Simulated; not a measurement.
# What other settings do to the phonons of LiSc3 (built on the sites of a database entry of LiAl3)

Aim: a phonon run on LiSc3 (built on the sites of a database entry of LiAl3) at the usual settings, then tests of other inputs against it.

Method: DFT PBEsol, scalar-relativistic, plane waves, PAW.

The structure was built from a prototype and need not be the compound's stable phase.

## Step 1: The starting structure

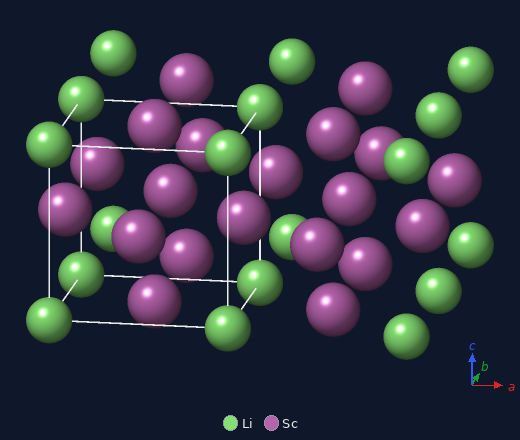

The cell as given, slightly off an axis (lithium green, scandium purple). 2×2×1 cells are drawn. Some periodic images of atoms are drawn too.

## Step 2: Linear response at the zone centre

The cell comes from relaxations at this level that are not shown. The zone centre comes first: it holds the modes that light can see, as far as symmetry allows. No field response is asked, since the mesh shows no gap.

File input.yaml:

```yaml
crystal:
  lattice:
    - [4.4755295906, 0.0, 0.0]
    - [0.0, 4.4755295906, 0.0]
    - [0.0, 0.0, 4.4755295906]
  atoms:
    - { symbol: Li, position: [0.0, 0.0, 0.0] }
    - { symbol: Sc, position: [0.5, 0.5, 0.0] }
    - { symbol: Sc, position: [0.5, 0.0, 0.5] }
    - { symbol: Sc, position: [0.0, 0.5, 0.5] }
kpoints:
  mp_grid: { grid: [12, 12, 12] }
hamiltonian:
  xc: pbesol
scf:
  occupations: { method: methfessel_paxton, width: 0.2 }
output:
  eigenvalues: true
phonons:
  method: dfpt
```

Started as:

```bash
> dft run input.yaml --threads 4 --pin off --max-ram 14336MiB --backend cpu --events-out ev --progress --plain --runs-dir out
```

Numbers of over 12 decimals in the logs are rounded to 6 here.

Log:

```text
zone centre: on kpoints.mp_grid the ground state, and the responses unless they are solved on pairs of k-points, stand on 343 of the mesh's 1728 k-points, reduced under 8 symmetry operations, with k and −k counted as one. Each operation leaves every solved displacement unchanged or reverses it
Engine: dft, aarch64-unknown-linux-gnu
Pseudopotentials: kind: paw
Pseudopotential: Li, paw, valence charge 3, recommended cutoff 420 eV (normal), Li.paw
Pseudopotential: Sc, paw, valence charge 11, recommended cutoff 420 eV (normal), Sc.paw
Functional definition: PBEsol
  exchange = pbesol_x
  correlation = pbesol_c
Crystal: 4 atoms, lattice volume = 89.646 Å³
Basis set: ecut = 420 eV, 1743 PW (Γ), exchange–correlation on 60×60×60 points (8 copies of the dense FFT grid, shifted against one another)
Bands: 22, of which v1, the nominal top of the filled ones, is band 18 counted from 1 (17 counted from 0)
Symmetry: 48 space group operations
k-points: 343 of 1728 (irreducible under 8 space group operations)
Non-local potential: Li, projectors of the file, l = 0: 3, l = 1: 2, l = 2: 1
Non-local potential: Sc, projectors of the file, l = 0: 3, l = 1: 2, l = 2: 3, l = 3: 1
PAW form: soft (Blöchl's): semilocal exchange-correlation on the pseudo side does not see the compensation charge
PAW frozen core: Sc, regenerated for the run's functional, and the local potential with it (the file was generated under x = pbe(κ = 0.804, μ = 0.219515), c = pbe(β = 0.066725))
PAW one-centre angular grid: Li, 110 points (default); XC on 64 Gauss nodes
PAW one-centre angular grid: Sc, 590 points (default); XC on 64 Gauss nodes
Initial density: superposition of atomic densities (neutral atoms: chi_scale 0, normalization atom), corrected by the library's trained network
Initial wavefunctions: pseudopotential atomic-orbital guess
Functional: x = pbesol(κ = 0.804, μ = 0.123457), c = pbesol(β = 0.046)
SCF iter   1: F=—  HF=-6536.180653 eV  |F-HF|=—  |Δ(HF+E_count)|=         —  Δρ=4.67e-3  dr2=2.70e-2  ethr=1.77e-3  ⟨swp⟩=3.6  Hψ=62838  notcnv=0
automatic band count: the SCF goes on with 26 bands, as 22 were too few: they end inside the smearing window of the response
preconditioner: auto → Kerker (q_TF=auto, 2.343 Å⁻¹)  [metal: Δε(μ)=0.007 eV  Ē_g=2.683 eV  σ=0.200 eV  W_gap=0.03  n_scr=18 (ndim 8)  ℏωp=12.4 eV  f_vac=0.000  D(μ)=9.57/eV (n_scr^D=122)]
SCF iter   2: F=—  HF=-6536.174060 eV  |F-HF|=—  |Δ(HF+E_count)|=   6.59e-3  S|Δr|=    0.00e0  Δρ=2.13e-3  dr2=5.68e-3  ethr=7.49e-5  ⟨swp⟩=1.0  Hψ=11662  notcnv=0  defer=2
SCF iter   3: F=—  HF=-6536.172711 eV  |F-HF|=—  |Δ(HF+E_count)|=   1.35e-3  S|Δr|=    0.00e0  Δρ=6.11e-4  dr2=4.25e-4  ethr=1.58e-5  ⟨swp⟩=2.2  Hψ=10987  notcnv=0  defer=2
SCF iter   4: F=—  HF=-6536.172612 eV  |F-HF|=—  |Δ(HF+E_count)|=   9.98e-5  S|Δr|=    0.00e0  Δρ=1.02e-4  dr2=1.78e-5  ethr=1.18e-6  ⟨swp⟩=2.0  Hψ=9550  notcnv=0  defer=2
SCF iter   5: F=—  HF=-6536.172609 eV  |F-HF|=—  |Δ(HF+E_count)|=   2.72e-6  S|Δr|=    0.00e0  Δρ=2.76e-5  dr2=7.14e-7  ethr=4.95e-8  ⟨swp⟩=2.0  Hψ=10312  notcnv=0  defer=2
SCF iter   6: F=—  HF=-6536.172610 eV  |F-HF|=—  |Δ(HF+E_count)|=   8.19e-7  S|Δr|=    0.00e0  Δρ=8.08e-6  dr2=8.04e-8  ethr=1.98e-9  ⟨swp⟩=2.8  Hψ=15293  notcnv=0  defer=2
SCF iter   7: F=—  HF=-6536.172610 eV  |F-HF|=—  |Δ(HF+E_count)|=   1.60e-8  S|Δr|=    0.00e0  Δρ=1.61e-6  dr2=2.43e-9  ethr=2.23e-10  ⟨swp⟩=2.0  Hψ=13558  notcnv=0  defer=2
SCF iter   8: F=—  HF=-6536.172610 eV  |F-HF|=—  |Δ(HF+E_count)|=  4.49e-10  S|Δr|=    0.00e0  Δρ=2.76e-7  dr2=8.42e-11  ethr=6.76e-12  ⟨swp⟩=2.0  Hψ=13723  notcnv=0  defer=2
SCF iter   9: F=-6536.172610 eV  HF=-6536.172610 eV  |F-HF|=0.00e0  |Δ(HF+E_count)|=  1.82e-12  S|Δr|=    0.00e0  Δρ=3.12e-8  dr2=7.73e-13  ethr=1.00e-12  ⟨swp⟩=6.1  Hψ=33407  notcnv=0
SCF 1 converged in 9 iterations: F = -6536.172610 eV  dr2 = 7.73e-13
  greatest PAW one-centre occupation: 1.000 electrons in one spin orbital (limit 2), on the Li atom at site 0 (counted from 0), in its partial waves of l = 0
DFPT response loops at Γ: preconditioner auto → Kerker (q_TF=auto, 2.343 Å⁻¹) (partly filled bands, converged f_vac=0.000); β = 1.00, the filter's whole step (`scf.mixing.beta` (0.50) is not read by the response loops under this deck's `scf.mixing.preconditioner`; to damp them name `kerker` or `kerker_dos`, under which they read `scf.mixing.beta`, and type it under 1.00, their step now; both keys bind the ground state too); Broyden in place of MSR1
SCF converged after 9 iterations
Stability not checked: this state was not tested for a lower state beside it, because cold or Methfessel-Paxton smearing, or corrected tetrahedra, fill the levels in a way that the test cannot read (fill_not_monotonic; see scf.lower_state_search)
Free energy (F): -6536.172610 eV
Harris-Foulkes:  -6536.172610 eV  (|F-HF|=0.00e0)
Internal energy: -6536.157870 eV  (E = F + TS)
E sigma→0 (E₀):  -6536.168925 eV
Entropy (-TS):   -0.014740 eV (-3.685 meV/atom)
Fermi energy:    7.904955 eV
--- Per-component energies (eV) ---
  E_band       = -617.704524
  E_kinetic    = 802.900286
  E_local      = -2839.780432  (includes V_loc(G=0)·N_el)
  E_nonlocal   = 222.087283
  E_hartree    = 977.234757
  E_xc         = -318.762758
  E_vxc        = -396.937051  (∫ρ·V_xc dr)
  E_paw        = -2816.385792  (= ΣΔE_a)
  E_vpaw       = -360.444169  (= ΣTr[D̂ρ^β])
  E_aug_tail   = 0.000041  (compensation charges beyond the density's cutoff)
  E_ewald      = -2563.838330
  E_core_change = 0.387075  (= ΣΔE_core)
  E_smearing   = -0.014740  (= −TS)
  E_closure    = 0.000000  (closes the sum)
  Σ components = -6536.172610   (vs F -6536.172610, Δ=0.00e0)
--- Band table (eV; the first three rows and the last of 343) ---
  k-point 0: bands = [... 14 lower, 6.1391, 7.3009, 7.3009, 7.6661, 7.6661, 7.6661, 9.8382, 9.8382, ... 4 higher]
  k-point 1: bands = [... 14 lower, 6.1680, 7.2325, 7.3548, 7.6804, 7.6804, 7.6859, 9.6773, 9.6773, ... 4 higher]
  k-point 2: bands = [... 14 lower, 6.2365, 7.0406, 7.5120, 7.7209, 7.7209, 7.7424, 9.4130, 9.4130, ... 4 higher]
  k-point 342: bands = [... 14 lower, 6.6218, 6.6218, 6.6218, 8.1147, 8.1147, 8.1147, 8.2540, 9.2752, ... 4 higher]
--- Phonons (Γ-DFPT): 3 representative perturbations + reference, on 343 of 1728 k-points (Σ response iterations 9) ---
  k mesh reduced under 8 symmetry operations, with k and −k counted as one. Each operation leaves every solved displacement unchanged or reverses it
  ASR residual: 2.155e-5 → 0.000e0 eV/Å²; symmetrization residual: 1.604e-6 eV/Å²
  ASR residual per site (eV/Å²): 4.43e-6 2.16e-5 2.16e-5 2.16e-5
  Γ frequencies (cm⁻¹): 0.00 0.00 0.00 133.40 133.40 133.40 236.50 236.50 236.50 320.18 320.18 320.18
  non-analytic LO–TO correction: not included (Born effective charges unavailable; polar crystals: no LO–TO splitting at Γ)
```

It took 63 s on 4 threads of Arm Neoverse V2, shared host; peak memory 2.8 GiB; 3.9 min of CPU time.

The column dr2 measures how far the density is from self-consistency, as an energy; F and HF (Harris–Foulkes) agree once it is small.

This step gave:

```
volume per atom                                         : 22.41 Å³
gap on the k-mesh                                       : 0 eV
sum-rule residual before enforcement                    : 2.16e-5 eV/Å²
point group                                             : m-3m
highest optical mode at the zone centre (no LO-TO term) : 320.2 cm⁻¹
lowest optical zone-centre mode                         : 133.4 cm⁻¹
```

Patterns of degenerate modes are one choice out of their space. The modes at Γ (shares of kinetic energy by element, %):

| mode | frequency (cm⁻¹) | symmetry | Li % | Sc % |
| --- | --- | --- | --- | --- |
| 1 | 0.0 | acoustic | 5 | 95 |
| 2 | 0.0 | acoustic | 5 | 95 |
| 3 | 0.0 | acoustic | 5 | 95 |
| 4 | 133.4 | T2u | 0 | 100 |
| 5 | 133.4 | T2u | 0 | 100 |
| 6 | 133.4 | T2u | 0 | 100 |
| 7 | 236.5 | T1u | 0 | 100 |
| 8 | 236.5 | T1u | 0 | 100 |
| 9 | 236.5 | T1u | 0 | 100 |
| 10 | 320.2 | T1u | 95 | 5 |
| 11 | 320.2 | T1u | 95 | 5 |
| 12 | 320.2 | T1u | 95 | 5 |

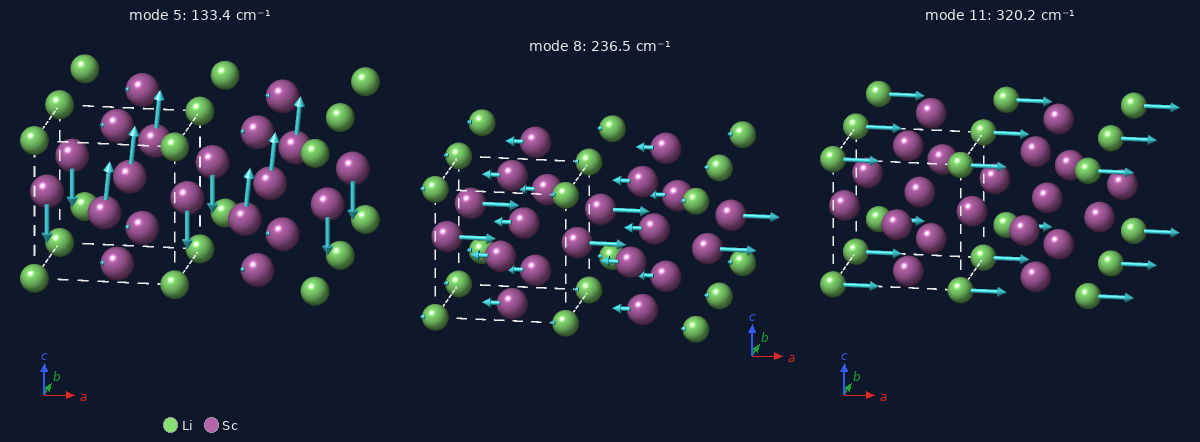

Displacement patterns of modes 5, 8 and 11 at Γ; arrows are exaggerated. 2×2×1 cells are drawn. Some periodic images of atoms are drawn too.

Before it was imposed, the acoustic sum rule was missed by 2.2e-5 eV/Å². Small misses are needed for a sound result but don't prove that mesh and cutoff are converged. The lowest optical mode is real, 133 cm⁻¹.

## Step 3: Phonons on a q mesh

Stability and thermal properties need the whole zone. Linear response on a 4×4×4 q mesh gives force constants as far as a supercell of that size would.

input.yaml: that of step 2 with these lines changed.

```diff
@@ -20 +20,8 @@
   method: dfpt
+  qmesh: [4, 4, 4]
+  temperatures: { t_max: 1000, t_step: 50 }
+  qpath:
+    path:
+      - [[0.0, 0.0, 0.0], [0.0, 0.5, 0.0], [0.5, 0.5, 0.0], [0.0, 0.0, 0.0], [0.5, 0.5, 0.5], [0.0, 0.5, 0.0]]
+      - [[0.5, 0.5, 0.5], [0.5, 0.5, 0.0]]
+    npoints: 10
```

Log:

```text
[...]
Crystal: 4 atoms, lattice volume = 89.646 Å³
Basis set: ecut = 420 eV, 1743 PW (Γ), exchange–correlation on 60×60×60 points (8 copies of the dense FFT grid, shifted against one another)
Bands: 22, of which v1, the nominal top of the filled ones, is band 18 counted from 1 (17 counted from 0)
Symmetry: 48 space group operations
k-points: 84 of 1728
[...]
SCF iter   1: F=—  HF=-6536.180666 eV  |F-HF|=—  |Δ(HF+E_count)|=         —  Δρ=4.67e-3  dr2=2.69e-2  ethr=1.77e-3  ⟨swp⟩=3.6  Hψ=15319  notcnv=0
[...]
SCF iter   9: F=-6536.172610 eV  HF=-6536.172610 eV  |F-HF|=0.00e0  |Δ(HF+E_count)|=  1.82e-12  S|Δr|=    0.00e0  Δρ=3.14e-8  dr2=7.68e-13  ethr=1.00e-12  ⟨swp⟩=6.2  Hψ=8240  notcnv=0
SCF 1 converged in 9 iterations: F = -6536.172610 eV  dr2 = 7.68e-13
[...]
iter 1 solved again at ethr=8.85e-8 eV; its pass at ethr=3.10e-3 eV (dr2=3.19e-5 eV) is discarded
SCF iter   1: F=—  HF=-6536.172609 eV  |F-HF|=—  |Δ(HF+E_count)|=         —  Δρ=8.24e-7  dr2=7.48e-10  ethr=8.85e-8  ⟨swp⟩=3.2  Hψ=11650  notcnv=0
eigensolver tolerance schedule: the retry pair's looser diagonalisation over-reported the residual by 42596.49 of it (diagonalisation noise at an unbounded share of the residual, at the tolerance the schedule requests for it); recorded, not acted on — ethr = c·dr2/N_el stays at c = 1.0e-1
[...]
SCF iter   2: F=—  HF=-6536.172610 eV  |F-HF|=—  |Δ(HF+E_count)|=   1.01e-6  S|Δr|=    0.00e0  Δρ=4.45e-7  dr2=2.19e-10  ethr=2.08e-12  ⟨swp⟩=2.7  Hψ=3688  notcnv=0
[...]
SCF iter   5: F=-6536.172610 eV  HF=-6536.172610 eV  |F-HF|=6.37e-12  |Δ(HF+E_count)|=  9.09e-13  S|Δr|=    0.00e0  Δρ=8.12e-8  dr2=7.62e-12  ethr=1.00e-12  ⟨swp⟩=1.9  Hψ=2397  notcnv=0
SCF 2 converged in 5 iterations: F = -6536.172610 eV  dr2 = 7.62e-12
phonons: the bands overlap, so this run is a metal and interpolates without the dipole-dipole term. If the crystal is really an insulator or semiconductor, its LO-TO splitting is missing
NSCF: frozen V_eff on 84 k-points
[...]
DFPT response loops at q = (0, 0, 0) (fractional): preconditioner auto → Kerker (q_TF=auto, 2.343 Å⁻¹) (partly filled bands, converged f_vac=0.000); β = 1.00, the filter's whole step (`scf.mixing.beta` (0.50) is not read by the response loops under this deck's `scf.mixing.preconditioner`; to damp them name `kerker` or `kerker_dos`, under which they read `scf.mixing.beta`, and type it under 1.00, their step now; both keys bind the ground state too); Broyden in place of MSR1
[...]
SCF converged after 9 iterations
[...]
Free energy (F): -6536.172610 eV
[...]
Internal energy: -6536.157870 eV  (E = F + TS)
E sigma→0 (E₀):  -6536.168925 eV
Entropy (-TS):   -0.014740 eV (-3.685 meV/atom)
Fermi energy:    7.904955 eV
[...]
--- Band table (eV; the first three rows and the last of 84) ---
  k-point 0: bands = [... 14 lower, 6.1391, 7.3009, 7.3009, 7.6661, 7.6661, 7.6661, 9.8382, 9.8382, ... 4 higher]
  k-point 1: bands = [... 14 lower, 6.1680, 7.2325, 7.3548, 7.6804, 7.6804, 7.6859, 9.6773, 9.6773, ... 4 higher]
  k-point 2: bands = [... 14 lower, 6.2365, 7.0406, 7.5120, 7.7209, 7.7209, 7.7424, 9.4130, 9.4130, ... 4 higher]
  k-point 83: bands = [... 14 lower, 6.6218, 6.6218, 6.6218, 8.1147, 8.1147, 8.1147, 8.2540, 9.2752, ... 4 higher]
--- Phonons (Γ-DFPT): 3 representative perturbations + reference (Σ response iterations 9) ---
  ASR residual: 2.145e-5 → 0.000e0 eV/Å²; symmetrization residual: 1.750e-6 eV/Å²
  ASR residual per site (eV/Å²): 3.98e-6 2.15e-5 2.15e-5 2.15e-5
[...]
--- Phonons (arbitrary-q DFPT): 10 irreducible q on the 4×4×4 mesh ---
  q = [0.0000, 0.0000, 0.0000] (star 1, of the zone-centre solve; hermiticity 5.49e-7, symmetrization 1.59e-12): -0.00 -0.00 0.00 133.40 133.40 133.40 236.50 236.50 236.50 320.18 320.18 320.18
  q = [0.0000, 0.0000, 0.2500] (star 6, 7 solved perturbations in 3612 linear systems a pass and spin channel, the states on 588 of 1728 k-point pairs; hermiticity 4.36e-7, symmetrization 1.71e-12): 49.65 49.65 64.87 114.20 126.48 126.48 207.74 215.18 215.18 318.27 318.27 319.48
[...]
q = [0.0000, 0.2500, -0.5000] (star 12, 12 solved perturbations on 588 of 1728 k-point pairs; hermiticity 4.91e-7, symmetrization 1.81e-13): -36.86 71.28 90.74 100.71 107.89 146.14 156.31 172.17 197.75 312.45 313.69 314.61
[...]
sum rule: each row above includes the acoustic sum rule's correction from the zone centre's row sums; it moved no ω² by more than (0.39 cm⁻¹)²
  mesh force constants: q→R imaginary residual 7.00e-19; ASR residual 2.145e-5 → 0.000e0 eV/Å²; symmetrization residual 4.441e-15 eV/Å²
  interpolated dispersion: 62 rows × 12 modes
  density of states and harmonic sums: on the 16×16×16 q-mesh, interpolated from the force constants of a 4×4×4 supercell (no non-analytic term)
  largest difference from the sums on the solved wave vectors: F 1.38e-1 eV, S 1.79e-4 and C_V 4.09e-5 eV/K
  zero-point energy: 0.122017 eV/cell   skipped modes (ω ≤ 0): 211, of them read as no rigid motion or as one in doubt: 208 (1.263e0 modes/cell left out, lowest -127.30 cm⁻¹)   left out of the sums: 1.05e-1 of the cell's modes: C_V's classical limit lies that fraction below 3 k_B per atom; for a crystal, a wire or a layer, F and S can be off by more, and a phonons.interpolated_qmesh denser along its periods is the remedy for the sampling
```

Elapsed: 28 min, on 4 threads; peak memory 8.5 GiB.

This step gave:

* sum-rule residual before enforcement: 2.15e-5 eV/Å²
* lowest frequency on the path: -127.3 cm⁻¹
* highest frequency on the path or at a solved wavevector: 320.2 cm⁻¹
* lowest mode on the q mesh (acoustic modes at Γ apart): -127.3 cm⁻¹

Frequencies (cm⁻¹) solved at each irreducible wavevector; negative means imaginary. Frequencies by wavevector, by row:

| q in reciprocal lattice units | star | mode 1 | mode 2 | mode 3 | mode 4 | mode 10 | mode 11 | mode 12 |
| --- | --- | --- | --- | --- | --- | --- | --- | --- |
| 0 0 0 | 1 | 0 | 0 | 0 | 133.4 | 320.2 | 320.2 | 320.2 |
| 0 0 0.25 | 6 | 49.6 | 49.6 | 64.9 | 114.2 | 318.3 | 318.3 | 319.5 |
| 0 0 -0.5 | 3 | 87.8 | 87.8 | 102.8 | 106 | 317.7 | 317.7 | 317.9 |
| 0 0.25 0.25 | 12 | -29.5 | 67 | 80.3 | 104.1 | 314.5 | 316.4 | 317.3 |
| 0 0.25 -0.5 | 12 | -36.9 | 71.3 | 90.7 | 100.7 | 312.4 | 313.7 | 314.6 |
| 0 -0.5 -0.5 | 3 | -61.1 | 93.4 | 93.4 | 101.2 | 309.8 | 310.8 | 310.8 |
| 0.25 0.25 0.25 | 8 | -35.5 | -35.5 | -19.5 | 122.3 | 309.9 | 309.9 | 312.5 |
| 0.25 0.25 -0.5 | 12 | -75.4 | -48.2 | -41.6 | 101.7 | 305.4 | 307.7 | 308.8 |
| 0.25 -0.5 -0.5 | 6 | -99.1 | -85.5 | -85.5 | 101 | 301.9 | 302 | 302 |
| -0.5 -0.5 -0.5 | 1 | -127.3 | -127.3 | -127.3 | 100.2 | 294.1 | 294.1 | 294.1 |

Symmetry leaves 10 wavevectors to solve. The lowest mode among them, the acoustic zeros apart, lies at q = (-0.5, -0.5, -0.5) and is imaginary, 127.3i cm⁻¹, so the energy falls along it.

(Part 1 of 2 ends here.)

[Logs are printed without paths, hosts, clocks, repeated set-up lines and the standing remarks that a program may print on its own settings, such as how far it seeks lower states.]

[Hosts, paths, dates, database ids (printed as entryN), source tags and the programs' standing remarks are cut or masked in the printed files.]
